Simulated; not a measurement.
**KNb2W2: one candidate of a structure search**

The task: take a trial cell of KNb2W2 to zero force and stress.

Computed with an electronic-structure code (DFT PBE, scalar-relativistic, plane waves, PAW, unless a step's input says otherwise).

2 further runs of the same task are left out: 1 that didn't finish, 1 set aside as unsound or not needed.

## 1. Starting point

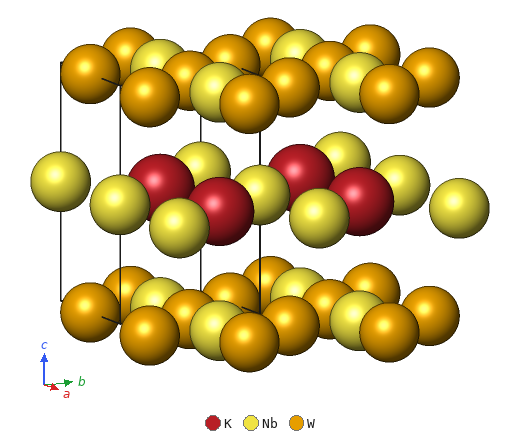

The starting structure, seen slightly off an axis (potassium red, niobium yellow, tungsten amber). 2×2×1 cells are drawn. Atoms on the faces are drawn again on the opposite ones.

As a file:

```
K Nb W
1.0
     4.21432    0.00000    0.00000
     0.00000    4.21432    0.00000
     0.00000    0.00000    6.69936
K Nb W
1 2 2
Direct
  0.50000 0.50000 0.50000
  0.00000 0.00000 0.50000
  0.50000 0.50000 0.00000
  0.00000 0.50000 0.00000
  0.50000 0.00000 0.00000
```

A structure generator made this guess: random cell by space group and Wyckoff sites (P4/mmm, No. 123). Its size is a rough estimate.

## 2. A first look at the guess

File input.yaml:

```yaml
crystal:
  lattice:
    - [4.21432113, 0.0, 0.0]
    - [0.0, 4.21432113, 0.0]
    - [0.0, 0.0, 6.69936487]
  atoms:
    - { symbol: K, position: [0.5, 0.5, 0.5] }
    - { symbol: Nb, position: [0.0, 0.0, 0.5] }
    - { symbol: Nb, position: [0.5, 0.5, 0.0] }
    - { symbol: W, position: [0.0, 0.5, 0.0] }
    - { symbol: W, position: [0.5, 0.0, 0.0] }
basis:
  ecutwfc: 420
kpoints:
  mp_grid: { grid: [4, 4, 4] }
hamiltonian:
  xc: pbe
scf:
  occupations: { method: gaussian, width: 0.1 }
  lower_state_search: "off"
output:
  forces: true
  stress: true
  eigenvalues: true
```

On the command line:

```console
> dft run input.yaml --threads 1 --pin off --max-ram 2560MiB --backend cpu --events-out ev --progress --plain --runs-dir out
```

Output, cut to the lines that bear on the results:

```text
[...]
SCF converged after 9 iterations
Free energy (F): -31393.625514 eV
[...]
E sigma→0 (E₀):  -31393.598231 eV
Entropy (-TS):   -0.054566 eV (-10.913 meV/atom)
Fermi energy:    12.254488 eV
[...]
--- Forces (eV/Å), atoms counted from 1 ---
  atom   1  K      0.00000000     0.00000000     0.00000000
  atom   2  Nb     0.00000000     0.00000000     0.00000000
  atom   3  Nb     0.00000000     0.00000000     0.00000000
  atom   4  W      0.00000000     0.00000000     0.00000000
  atom   5  W     -0.00000000    -0.00000000     0.00000000
[...]
--- Stress (GPa, compression-positive) ---
       49.632647       0.000000       0.000000
        0.000000      49.632647       0.000000
        0.000000       0.000000     -16.163597
  P = ⅓ Tr σ = 27.7006 GPa (277.006 kbar)
--- Band table (eV; the first three rows and the last of 18) ---
[...]
```

Run time: 4.1 s. Hardware: 1 thread of Intel Xeon 6975P-C (Granite Rapids), shared host; peak memory 0.46 GiB.

Read-out: pressure 27.7 GPa, largest force 0.00 eV/Å, gap on this mesh none (metal). A cheap, loose relaxation comes first.

(Continued in part 2 of 4.)
